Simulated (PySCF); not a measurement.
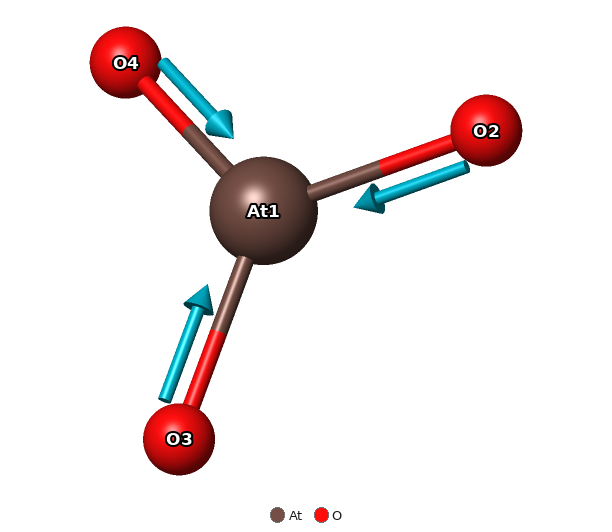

The arrows show one normal mode. State: charge +1, singlet. Harmonic vibrations computed with RKS-based PBE0, At def2-TZVP with ECP60, O def2-TZVP; scalar-relativistic core potentials; density fitting (PySCF 2.14.0) at a stationary point of the same level.

Q: Describe the motion.

A: Mostly in-phase stretching of 3 At–O bonds.

Q: At what wavenumber does it lie?

A: 790 cm⁻¹, symmetry a1' in D3h, infrared intensity 0.0 km/mol; it is mode 4 of 6 counted from the lowest.

This isn't the lowest structure that the search found: a singlet minimum of Cs symmetry lies 216 kJ/mol lower at the level of the geometry.

One of the runs behind this, made with PySCF (4 atoms in its input), took 22 s of wall time on 4 threads (processor not recorded).
